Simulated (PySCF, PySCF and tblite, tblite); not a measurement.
**methyl methoxyacetate (C₄H₈O₃): a path driven as rotation about a bond, and NMR exchange**

How fast is rotation about a bond in methyl methoxyacetate (C₄H₈O₃) (`COCC(=O)OC`), and when do the exchanging lines merge?

Computed with tblite 0.8.0 (tight binding) and PySCF 2.14.0 (DFT, with response routines of our own); each step states its level. Atoms count from 0 throughout.

## Step 1: The starting structure

15 atoms, charge 0, multiplicity 1; geometry from: force field or distance geometry start.

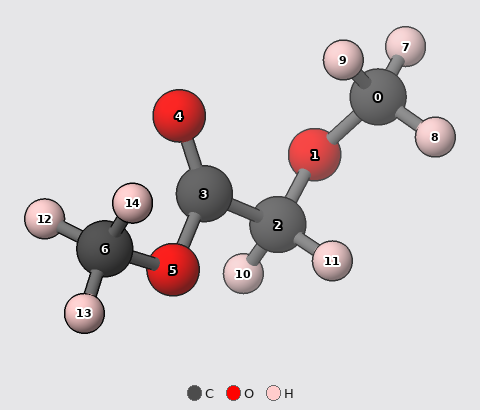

The starting geometry (carbon dark grey, oxygen red, hydrogen pink), atoms numbered.

## Step 2: GFN2-xTB relaxation, start minimum

Job settings and geometry (Å):

```
{"job": {"xc": "GFN2-xTB", "basis": "xTB", "kind": "relax"}, "charge": 0, "multiplicity": 1}
C      2.584900     0.351000     0.090000
O      1.887700    -0.674600    -0.616000
C      0.652800    -1.013100    -0.010900
C     -0.501100    -0.001800    -0.209100
O     -0.427400     1.066600    -0.767600
O     -1.636200    -0.501900     0.386800
C     -2.766400     0.359300     0.264300
H      3.538400     0.533600    -0.406300
H      2.783100     0.047600     1.124000
H      2.002000     1.285200     0.082800
H      0.318400    -1.948600    -0.482600
H      0.778400    -1.195800     1.059400
H     -3.027600     0.509500    -0.775300
H     -3.608500    -0.131000     0.759500
H     -2.582700     1.321900     0.766800
```

The run is started by

```sh
> OMP_NUM_THREADS=1 python ens_run.py task.json out
```

One launch serves the whole session.

Standard output:

```text
step      E/eV     max force
  0    -675.63932    1.433
  1    -675.68477    0.822
  2    -675.69423    0.766
  3    -675.70236    0.264
  4    -675.70934    0.307
  5    -675.71758    0.385
  6    -675.72214    0.243
  7    -675.72376    0.073
  8    -675.72438    0.070
  9    -675.72494    0.109
 10    -675.72538    0.093
 11    -675.72564    0.051
 12    -675.72580    0.035
 13    -675.72594    0.041
 14    -675.72609    0.040
 15    -675.72622    0.032
 16    -675.72636    0.034
 17    -675.72651    0.041
 18    -675.72671    0.045
 19    -675.72696    0.049
 20    -675.72730    0.064
 21    -675.72770    0.074
 22    -675.72803    0.063
 23    -675.72821    0.035
 24    -675.72828    0.021
 25    -675.72833    0.020
 26    -675.72840    0.025
 27    -675.72847    0.028
 28    -675.72855    0.026
 29    -675.72862    0.026
 30    -675.72869    0.032
 31    -675.72879    0.041
 32    -675.72889    0.034
 33    -675.72896    0.017
 34    -675.72899    0.013
 35    -675.72901    0.013
 36    -675.72904    0.012
 37    -675.72905    0.010
 38    -675.72907    0.009
 39    -675.72908    0.010
 40    -675.72909    0.010
 41    -675.72911    0.009
 42    -675.72912    0.008
 43    -675.72912    0.009
 44    -675.72913    0.010
 45    -675.72914    0.010
 46    -675.72915    0.009
 47    -675.72916    0.009
 48    -675.72917    0.010
 49    -675.72918    0.010
 50    -675.72919    0.009
 51    -675.72920    0.006
 52    -675.72920    0.005
 53    -675.72921    0.007
 54    -675.72922    0.008
 55    -675.72922    0.007
 56    -675.72923    0.008
 57    -675.72924    0.008
 58    -675.72924    0.009
 59    -675.72925    0.009
 60    -675.72926    0.008
 61    -675.72927    0.008
 62    -675.72927    0.007
 63    -675.72928    0.006
 64    -675.72928    0.005
 65    -675.72929    0.005
 66    -675.72929    0.005
 67    -675.72930    0.007
 68    -675.72930    0.008
 69    -675.72931    0.007
 70    -675.72932    0.007
 71    -675.72932    0.005
 72    -675.72932    0.003
```

Gain 0.090 eV; displacement 0.06 Å root mean square.

## Step 3: Relaxed scan, rotation

Job settings and geometry (Å):

```
{"job": {"xc": "GFN2-xTB", "basis": "xTB", "coordinate": [["t", [2, 3, 5, 6], 0.5], ["t", [4, 3, 5, 6], 0.5]], "kind": "drive"}, "charge": 0, "multiplicity": 1}
C      2.533140     0.373667     0.076592
O      1.861139    -0.678718    -0.582770
C      0.642892    -1.040090    -0.002775
C     -0.470637    -0.010617    -0.167287
O     -0.367482     1.078342    -0.660023
O     -1.612387    -0.495435     0.338023
C     -2.746239     0.361675     0.256329
H      3.481579     0.493384    -0.442378
H      2.719829     0.119007     1.127639
H      1.969149     1.307702     0.024445
H      0.326778    -1.963465    -0.496065
H      0.752486    -1.243763     1.075358
H     -2.998047     0.556630    -0.787672
H     -3.557447    -0.162378     0.754292
H     -2.539167     1.312050     0.751879
```

Standard output:

```text
point  coordinate     E/eV
  0    104.500     -675.69299
  1    119.000     -675.59239
  2    133.800     -675.44542
  3    149.000     -675.32146
  4    164.400     -675.20085
  5    179.900     -675.13421
  6    195.400     -675.13017
  7    210.900     -675.19464
  8    226.000     -675.28951
  9    240.800     -675.37562
 10    255.500     -675.43035
 11    270.100     -675.44162
```

Hardware: 1 thread of Arm Neoverse N1, shared host.

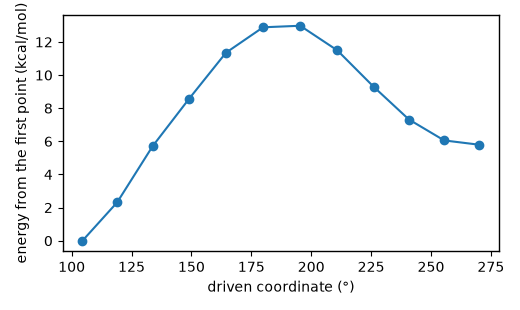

Energy along the scan.

## Step 4: Nudged elastic band, leg 1

The job, as its differences from that of step 3:

```diff
@@ -1,2 +1,2 @@
-{"job": {"xc": "GFN2-xTB", "basis": "xTB", "coordinate": [["t", [2, 3, 5, 6], 0.5], ["t", [4, 3, 5, 6], 0.5]], "kind": "drive"}, "charge": 0, "multiplicity": 1}
+{"job": {"xc": "GFN2-xTB", "basis": "xTB", "kind": "neb"}, "charge": 0, "multiplicity": 1}
 C      2.533140     0.373667     0.076592
```

Standard output:

```text
image   E - E0 / eV
  0       0.0000
  1       0.0511
  2       0.3078
  3       0.6014
  4       0.4758
  5       0.3249
  6       0.2812
```

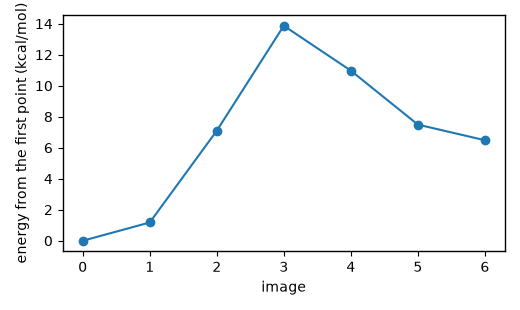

Energy along the band.

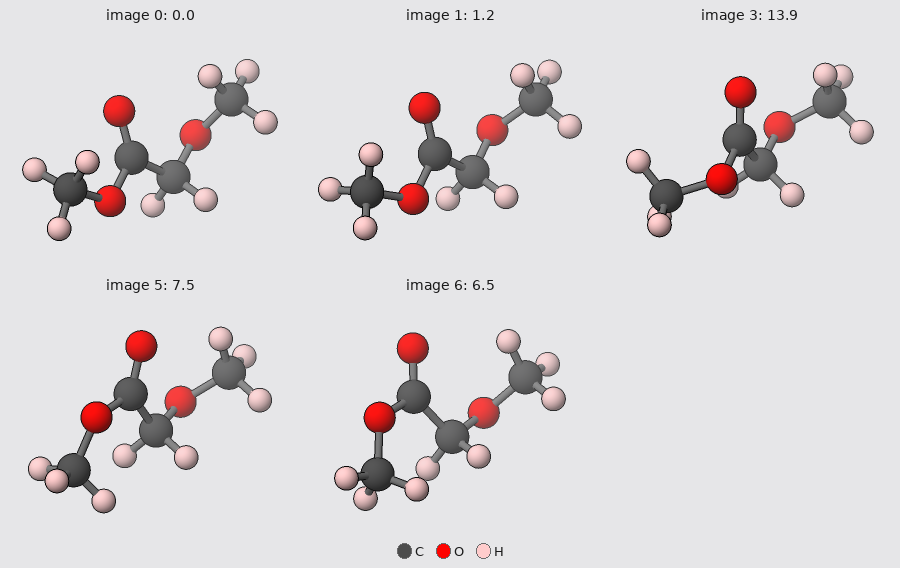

Images along the band, with energies in kcal/mol.

## Step 5: Saddle search, leg 1

Job settings and geometry (Å):

```
{"job": {"xc": "GFN2-xTB", "basis": "xTB", "kind": "saddle"}, "charge": 0, "multiplicity": 1}
C      2.620156     0.147454    -0.042509
O      1.605562    -0.430390    -0.836792
C      0.400083    -0.650670    -0.165528
C     -0.387332     0.602335     0.187369
O     -0.040043     1.725479    -0.007506
O     -1.557661     0.306735     0.853221
C     -2.690855     0.030861     0.048642
H      3.510720     0.168151    -0.666720
H      2.811667    -0.462627     0.848794
H      2.364387     1.164398     0.263626
H     -0.210888    -1.264150    -0.836066
H      0.549489    -1.213732     0.771779
H     -2.546411    -0.879738    -0.541890
H     -3.516518    -0.112404     0.742367
H     -2.912354     0.868298    -0.618787
```

Standard output:

```text
step      E/eV     max force
  0    -675.12787   0.0135
  1    -675.12715   0.0659
  2    -675.12726   0.0136
  3    -675.12721   0.0221
  4    -675.12721   0.0010
lowest wavenumbers (cm-1): -145.8 41.9 121.5 135.4 176.8 224.3
```

Hardware: 1 thread of Arm Neoverse N1, shared host.

Point group C1; 1 imaginary mode, 146i cm⁻¹, carried by C6, O5, O4, H14. Steps downhill from it reached both ends.

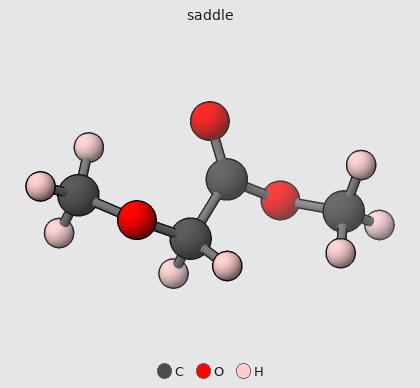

The saddle point.

## Step 6: Shieldings, start: PBE0/pcSseg-1

Job settings and geometry (Å):

```
{"job": {"kind": "nmr", "xc": "PBE0", "basis": "pcSseg-1", "pop": false}, "charge": 0, "multiplicity": 1}
C      2.533140     0.373667     0.076592
O      1.861139    -0.678718    -0.582770
C      0.642892    -1.040090    -0.002775
C     -0.470637    -0.010617    -0.167287
O     -0.367482     1.078342    -0.660023
O     -1.612387    -0.495435     0.338023
C     -2.746239     0.361675     0.256329
H      3.481579     0.493384    -0.442378
H      2.719829     0.119007     1.127639
H      1.969149     1.307702     0.024445
H      0.326778    -1.963465    -0.496065
H      0.752486    -1.243763     1.075358
H     -2.998047     0.556630    -0.787672
H     -3.557447    -0.162378     0.754292
H     -2.539167     1.312050     0.751879
```

Standard output:

```text
coarse grid: 12568 points
cycle   1  E = -382.1852413716  dE =  1.046e+00  |g| = 9.768e-01  |ddm| = 3.274e+00
cycle   2  E = -381.7842869566  dE =  4.010e-01  |g| = 1.775e+00  |ddm| = 1.865e+00
cycle   3  E = -382.3457844673  dE = -5.615e-01  |g| = 2.689e-01  |ddm| = 1.346e+00
cycle   4  E = -382.3575779555  dE = -1.179e-02  |g| = 1.040e-01  |ddm| = 2.236e-01
cycle   5  E = -382.3593565488  dE = -1.779e-03  |g| = 1.671e-02  |ddm| = 5.861e-02
cycle   6  E = -382.3594163990  dE = -5.985e-05  |g| = 4.677e-03  |ddm| = 1.552e-02
cycle   7  E = -382.3594209945  dE = -4.595e-06  |g| = 7.977e-04  |ddm| = 3.933e-03
final grid: 121432 points
cycle   8  E = -382.4330325695  dE = -1.674e-05  |g| = 1.563e-02  |ddm| = 2.262e-02
cycle   9  E = -382.4329746333  dE =  5.794e-05  |g| = 2.404e-02  |ddm| = 2.134e-02
cycle  10  E = -382.4330746398  dE = -1.000e-04  |g| = 2.757e-03  |ddm| = 1.390e-02
cycle  11  E = -382.4330760220  dE = -1.382e-06  |g| = 4.950e-04  |ddm| = 1.770e-03
cycle  12  E = -382.4330760651  dE = -4.306e-08  |g| = 1.287e-04  |ddm| = 3.937e-04
cycle  13  E = -382.4330760685  dE = -3.379e-09  |g| = 2.216e-05  |ddm| = 1.045e-04
cycle  14  E = -382.4330760686  dE = -1.011e-10  |g| = 6.883e-06  |ddm| = 2.461e-05
converged SCF energy = -382.4330760686

GIAO shielding tensors (ppm)
atom      isotropic    diamagn.    paramagn.     s11        s22        s33       span
  0 C      126.943     245.918    -118.975     92.589    104.950    183.288     90.699
  1 O      322.841     392.573     -69.732    295.581    320.325    352.616     57.035
  2 C      114.534     247.335    -132.801     87.638     93.674    162.290     74.652
  3 C        8.383     255.646    -247.263    -91.448     47.024     69.573    161.021
  4 O     -102.534     403.896    -506.430   -393.948   -237.560    323.906    717.854
  5 O      155.643     401.496    -245.853    -31.820    239.978    258.771    290.591
  6 C      133.399     243.444    -110.045    103.268    118.653    178.275     75.008
  7 H       27.919      28.091      -0.172     24.196     25.369     34.193      9.997
  8 H       28.805      29.307      -0.502     25.377     26.547     34.489      9.111
  9 H       27.304      30.750      -3.446     22.265     27.628     32.018      9.753
 10 H       27.223      29.375      -2.152     22.417     27.311     31.941      9.524
 11 H       27.929      30.907      -2.978     23.577     28.448     31.763      8.185
 12 H       27.829      28.454      -0.625     24.014     25.612     33.861      9.847
 13 H       27.977      27.665       0.313     24.206     26.450     33.276      9.071
 14 H       27.693      29.072      -1.380     24.001     25.766     33.312      9.311
```

It took 26 s on 1 thread of Arm Neoverse N1, shared host; peak memory 0.74 GiB.

This run: HOMO -7.40 eV, LUMO 0.27 eV; dipole 2.37 D.

[end of part 1 of 2]
